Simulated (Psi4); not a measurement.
# Energy and gradient calculation of C$_{4}$N$_{2}$

System: C$_{4}$N$_{2}$ (2-butynedinitrile).
Method: HF/cc-pVDZ, RHF (Psi4 1.11).

The geometry comes from this level: PBE0-D4/def2-TZVP.

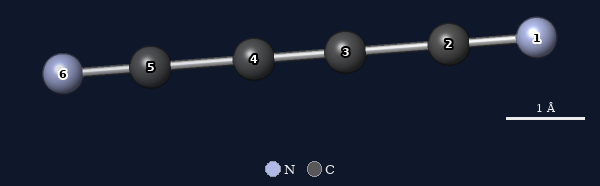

**Figure 1.** The structure as given in the input (ball-and-stick view, seen at a tilt; atoms are numbered from 1 in the order of the input).

Summary:

| quantity | value |
| --- | --- |
| outcome | converged |
| total energy | −260.288600 hartree |
| basis functions | 84 |
| largest force | 3.788 eV/Å |
| HOMO | −11.95 eV |
| LUMO | 0.66 eV |
| dipole moment | 0.00 D |
| hardware | 1 thread of Intel Xeon @ 2.50GHz (Skylake/Cascade Lake), 189 GiB of memory available, shared host |
| wall time | 33 s |
| peak memory | 0.29 GiB |

Input (input.json):
```
{
  "schema_name": "qcschema_input",
  "schema_version": 1,
  "molecule": {
    "schema_name": "qcschema_molecule",
    "schema_version": 2,
    "symbols": ["N", "C", "C", "C", "C", "N"],
    "geometry": [0.03237101, -5.70784217, 1.49089943, 0.02022007, -3.59584646, 0.93972301, 0.00597153, -1.10314652, 0.28893912, -0.00661404, 1.10352447, -0.28752183, -0.02029566, 3.59586536, -0.93959073, -0.03165291, 5.70744533, -1.4924301],
    "molecular_charge": 0,
    "molecular_multiplicity": 1,
    "fix_symmetry": "c1"
  },
  "driver": "gradient",
  "model": {
    "method": "scf",
    "basis": "cc-pVDZ"
  },
  "keywords": {
    "puream": true,
    "e_convergence": 1e-09,
    "d_convergence": 1e-08,
    "scf_type": "pk",
    "scf_properties": ["QUADRUPOLE", "WIBERG_LOWDIN_INDICES", "MULLIKEN_CHARGES"]
  }
}
```

Run as:
```bash
psi4 --qcschema input.json -n 1 --memory 2200MB
```

Output:
```
Psi4 1.11 release

gradient() will perform analytic gradient computation.

   => Loading Basis Set <=

    Name: CC-PVDZ
    Role: ORBITAL
    Keyword: BASIS

         ---------------------------------------------------------
                                   SCF
                              RHF Reference
                        1 Threads,   2098 MiB Core
         ---------------------------------------------------------

  ==> Geometry <==

    Molecular point group: c1
    Full point group: C1

    Geometry (in Bohr), charge = 0, multiplicity = 1:

       Center              X                  Y                   Z               Mass
    ------------   -----------------  -----------------  -----------------  -----------------
         N            0.032352085117    -5.707831713216     1.490936785469    14.003074004430
         C            0.020201145117    -3.595836003216     0.939760365469    12.000000000000
         C            0.005952605117    -1.103136063216     0.288976475469    12.000000000000
         C           -0.006632964883     1.103534926784    -0.287484474531    12.000000000000
         C           -0.020314584883     3.595875816784    -0.939553374531    12.000000000000
         N           -0.031671834883     5.707455786784    -1.492392744531    14.003074004430

  Running in c1 symmetry.

  Rotational constants: A = 1612772.61223  B =      0.04501  C =      0.04501 [cm^-1]
  Rotational constants: A = 48349706561.48463  B =   1349.39750  C =   1349.39747 [MHz]
  Nuclear repulsion =  144.352590562515616

  Charge       = 0
  Multiplicity = 1
  Electrons    = 38
  Nalpha       = 19
  Nbeta        = 19

  ==> Algorithm <==

  SCF Algorithm Type is PK.
  DIIS enabled.
  MOM disabled.
  Fractional occupation disabled.
  Guess Type is SAD.
  Energy threshold   = 1.00e-09
  Density threshold  = 1.00e-08
  Integral threshold = 1.00e-12

  ==> Primary Basis <==

  Basis Set: CC-PVDZ
    Blend: CC-PVDZ
    Number of shells: 36
    Number of basis functions: 84
    Number of Cartesian functions: 90
    Spherical Harmonics?: true
    Max angular momentum: 2

  ==> Integral Setup <==

  Using in-core PK algorithm.
   Calculation information:
      Number of atoms:                   6
      Number of AO shells:              36
      Number of primitives:            132
      Number of atomic orbitals:        90
      Number of basis functions:        84

      Integral cutoff                 1.00e-12
      Number of threads:                 1

  Performing in-core PK
  Using 12748470 doubles for integral storage.
  We computed 183990 shell quartets total.
  Whereas there are 222111 unique shell quartets.

  ==> DiskJK: Disk-Based J/K Matrices <==

    J tasked:                  Yes
    K tasked:                  Yes
    wK tasked:                  No
    Memory [MiB]:             1573
    Schwarz Cutoff:          1E-12

  Minimum eigenvalue in the overlap matrix is 8.2373738271E-05.
  Reciprocal condition number of the overlap matrix is 2.0445715471E-05.
    Using symmetric orthogonalization.

  ==> Pre-Iterations <==

  SCF Guess: Superposition of Atomic Densities via on-the-fly atomic UHF (no occupation information).

   -------------------------
    Irrep   Nso     Nmo
   -------------------------
     A         84      84
   -------------------------
    Total      84      84
   -------------------------

  ==> Iterations <==

                        Total Energy        Delta E     RMS |[F,P]|

   @RHF iter SAD:  -258.70214415085121   -2.58702e+02   0.00000e+00
   @RHF iter   1:  -260.19674444292610   -1.49460e+00   4.90234e-03 DIIS/ADIIS
   @RHF iter   2:  -260.21512216057204   -1.83777e-02   4.82246e-03 DIIS/ADIIS
   @RHF iter   3:  -260.28724370087775   -7.21215e-02   3.91197e-04 DIIS/ADIIS
   @RHF iter   4:  -260.28847769857089   -1.23400e-03   1.36595e-04 DIIS/ADIIS
   @RHF iter   5:  -260.28859323318227   -1.15535e-04   3.10170e-05 DIIS
   @RHF iter   6:  -260.28860008505609   -6.85187e-06   7.43724e-06 DIIS
   @RHF iter   7:  -260.28860040632014   -3.21264e-07   1.95609e-06 DIIS
   @RHF iter   8:  -260.28860042304234   -1.67222e-08   3.39111e-07 DIIS
   @RHF iter   9:  -260.28860042369786   -6.55518e-10   7.14944e-08 DIIS
   @RHF iter  10:  -260.28860042373014   -3.22871e-11   2.91551e-08 DIIS
   @RHF iter  11:  -260.28860042373310   -2.95586e-12   7.96313e-09 DIIS
  Energy and wave function converged.

  ==> Post-Iterations <==

    Orbital Energies [Eh]
    ---------------------

    Doubly Occupied:

       1A    -15.645043     2A    -15.645041     3A    -11.357489
       4A    -11.353914     5A    -11.344382     6A    -11.344382
       7A     -1.280831     8A     -1.277783     9A     -1.147727
      10A     -0.987754    11A     -0.881388    12A     -0.616312
      13A     -0.614228    14A     -0.597532    15A     -0.597532
      16A     -0.543267    17A     -0.543267    18A     -0.439148
      19A     -0.439148

    Virtual:

      20A      0.024168    21A      0.024168    22A      0.215809
      23A      0.215809    24A      0.268019    25A      0.321003
      26A      0.372567    27A      0.403862    28A      0.403863
      29A      0.482573    30A      0.563012    31A      0.584564
      32A      0.584564    33A      0.642307    34A      0.644985
      35A      0.644985    36A      0.743697    37A      0.743697
      38A      0.789617    39A      0.840271    40A      0.916986
      41A      0.916986    42A      1.031839    43A      1.060344
      44A      1.069239    45A      1.069239    46A      1.082589
      47A      1.082589    48A      1.124062    49A      1.124062
      50A      1.214820    51A      1.214820    52A      1.252067
      53A      1.252067    54A      1.333589    55A      1.338757
      56A      1.377086    57A      1.377086    58A      1.534061
      59A      1.535451    60A      1.623198    61A      1.623198
      62A      1.679155    63A      1.679155    64A      1.738804
      65A      1.846462    66A      1.999781    67A      1.999781
      68A      2.160487    69A      2.160487    70A      2.171194
      71A      2.179771    72A      2.179771    73A      2.422291
      74A      2.422291    75A      2.566202    76A      2.905191
      77A      2.905191    78A      3.046817    79A      3.141372
      80A      3.308001    81A      3.308001    82A      3.376182
      83A      3.426129    84A      3.549134

    Final Occupation by Irrep:
              A
    DOCC [    19 ]
    NA   [    19 ]
    NB   [    19 ]

  @RHF Final Energy:  -260.28860042373310

   => Energetics <=

    Nuclear Repulsion Energy =            144.3525905625156156
    One-Electron Energy =                -635.9700455202746525
    Two-Electron Energy =                 231.3288545340259645
    Total Energy =                       -260.2886004237331008

Computation Completed

Properties will be evaluated at   0.000000,   0.000000,   0.000000 [a0]

Properties computed using the SCF density matrix

 Multipole Moments:

 ------------------------------------------------------------------------------------
     Multipole            Electronic (a.u.)      Nuclear  (a.u.)        Total (a.u.)
 ------------------------------------------------------------------------------------

 L = 1.  Multiply by 2.5417464519 to convert [e a0] to [Debye]
 Dipole X            :         -0.0002636           -0.0000010           -0.0002646
 Dipole Y            :          0.0001394            0.0000006            0.0001400
 Dipole Z            :          0.0005607            0.0000022            0.0005629
 Magnitude           :                                                    0.0006376

 L = 2.  Multiply by 1.3450342976 to convert [e a0^2] to [Debye ang]
 Quadrupole XX       :        -24.0347238            0.0197495          -24.0149743
 Quadrupole XY       :          3.5867889           -3.5154308            0.0713581
 Quadrupole XZ       :         -0.9373504            0.9186996           -0.0186508
 Quadrupole YY       :       -662.6399702          625.8511087          -36.7888615
 Quadrupole YZ       :        166.8959266         -163.5570988            3.3388278
 Quadrupole ZZ       :        -67.6305378           42.7432891          -24.8872487
 Traceless XX        :        227.4003535         -222.8516329            4.5487205
 Traceless YY        :       -411.2048929          402.9797263           -8.2251667
 Traceless ZZ        :        183.8045395         -180.1280934            3.6764461

 ------------------------------------------------------------------------------------
  Mulliken Charges: (a.u.)
   Center  Symbol    Alpha    Beta     Spin     Total
       1     N     3.54471  3.54471  0.00000 -0.08941
       2     C     3.15917  3.15917  0.00000 -0.31834
       3     C     2.79613  2.79613  0.00000  0.40775
       4     C     2.79611  2.79611  0.00000  0.40778
       5     C     3.15917  3.15917  0.00000 -0.31835
       6     N     3.54471  3.54471  0.00000 -0.08942

   Total alpha = 19.00000, Total beta = 19.00000, Total charge = -0.00000

  Wiberg Bond Indices using Orthogonal Lowdin Orbitals:

  Irrep: 1 Size: 6 x 6

                 1                   2                   3                   4                   5

    1     0.00000000000000     3.17966255078453     0.16709826175048     0.10122271549425     0.00924280396760
    2     3.17966255078453     0.00000000000000     1.29044457190342     0.18509695553740     0.01192979970553
    3     0.16709826175048     1.29044457190342     0.00000000000000     2.70115361361685     0.18510272251225
    4     0.10122271549425     0.18509695553740     2.70115361361685     0.00000000000000     1.29046336138498
    5     0.00924280396760     0.01192979970553     0.18510272251225     1.29046336138498     0.00000000000000
    6     0.01726620575458     0.00924302532538     0.10122887248347     0.16710294721352     3.17964513726966

                 6

    1     0.01726620575458
    2     0.00924302532538
    3     0.10122887248347
    4     0.16710294721352
    5     3.17964513726966
    6     0.00000000000000

  Atomic Valences:

 #  #
 Irrep: 1
      1:    3.474492537751440
      2:    4.676376903256260
      3:    4.445028042266474
      4:    4.445039593246995
      5:    4.676383824840014
      6:    3.474486188046593

	total time  =         11 seconds =       0.18 minutes

         ------------------------------------------------------------
                                   SCF GRAD
         ------------------------------------------------------------

  ==> Geometry <==

    Molecular point group: c1
    Full point group: C1

    Geometry (in Bohr), charge = 0, multiplicity = 1:

       Center              X                  Y                   Z               Mass
    ------------   -----------------  -----------------  -----------------  -----------------
         N            0.032352085117    -5.707831713216     1.490936785469    14.003074004430
         C            0.020201145117    -3.595836003216     0.939760365469    12.000000000000
         C            0.005952605117    -1.103136063216     0.288976475469    12.000000000000
         C           -0.006632964883     1.103534926784    -0.287484474531    12.000000000000
         C           -0.020314584883     3.595875816784    -0.939553374531    12.000000000000
         N           -0.031671834883     5.707455786784    -1.492392744531    14.003074004430

  Nuclear repulsion =  144.352590562515616

  ==> Basis Set <==

  Basis Set: CC-PVDZ
    Blend: CC-PVDZ
    Number of shells: 36
    Number of basis functions: 84
    Number of Cartesian functions: 90
    Spherical Harmonics?: true
    Max angular momentum: 2

  ==> DirectJKGrad: Integral-Direct SCF Gradients <==

    Gradient:                    1
    J tasked:                  Yes
    K tasked:                  Yes
    wK tasked:                  No
    Integrals threads:           1
    Schwarz Cutoff:          1E-12

  -Total Gradient:
     Atom            X                  Y                   Z
    ------   -----------------  -----------------  -----------------
       1        0.000260819888    -0.045107150446     0.011768142925
       2       -0.000409219153     0.071243742755    -0.018597537313
       3        0.000348257688    -0.060060452508     0.015684104789
       4       -0.000347257210     0.060074881222    -0.015687388432
       5        0.000385429944    -0.071264133544     0.018651237975
       6       -0.000238031158     0.045113112522    -0.011818559944

	total time  =         17 seconds =       0.28 minutes

    Psi4 run time: 0:00:27.94
```

File result.json:
```
{
 "driver": "gradient",
 "model": {
  "method": "scf",
  "basis": "cc-pVDZ"
 },
 "success": true,
 "return_result": [0.0002608198883073771, -0.04510715044640823, 0.01176814292541739, -0.0004092191527449102, 0.07124374275450229, -0.018597537313393947, 0.0003482576884312593, -0.06006045250752018, 0.01568410478878795, -0.00034725721023719, 0.060074881222281856, -0.01568738843220982, 0.0003854299444556149, -0.07126413354356176, 0.018651237975028934, -0.0002380311582098468, 0.04511311252171346, -0.011818559943634288],
 "properties": {
  "calcinfo_nbasis": 84,
  "calcinfo_nmo": 84,
  "calcinfo_nalpha": 19,
  "calcinfo_nbeta": 19,
  "calcinfo_natom": 6,
  "nuclear_repulsion_energy": 144.35259056251562,
  "return_energy": -260.2886004237331,
  "return_gradient": [0.0002608198883073771, -0.04510715044640823, 0.01176814292541739, -0.0004092191527449102, 0.07124374275450229, -0.018597537313393947, 0.0003482576884312593, -0.06006045250752018, 0.01568410478878795, -0.00034725721023719, 0.060074881222281856, -0.01568738843220982, 0.0003854299444556149, -0.07126413354356176, 0.018651237975028934, -0.0002380311582098468, 0.04511311252171346, -0.011818559943634288],
  "scf_one_electron_energy": -635.9700455202747,
  "scf_two_electron_energy": 231.32885453402596,
  "scf_dipole_moment": [-0.00026463389219734054, 0.00014001487848647187, 0.000562946061000047],
  "scf_total_energy": -260.2886004237331,
  "scf_total_gradient": [0.0002608198883073771, -0.04510715044640823, 0.01176814292541739, -0.0004092191527449102, 0.07124374275450229, -0.018597537313393947, 0.0003482576884312593, -0.06006045250752018, 0.01568410478878795, -0.00034725721023719, 0.060074881222281856, -0.01568738843220982, 0.0003854299444556149, -0.07126413354356176, 0.018651237975028934, -0.0002380311582098468, 0.04511311252171346, -0.011818559943634288],
  "scf_iterations": 11
 }
}
```

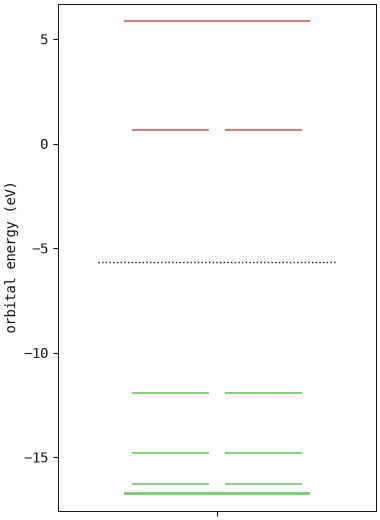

**Figure 2.** Orbital energies near the frontier; the dotted line parts filled from empty levels, and levels within 0.02 eV of each other stand side by side. Highest filled −11.95 eV, lowest empty 0.66 eV, 12.61 eV apart.
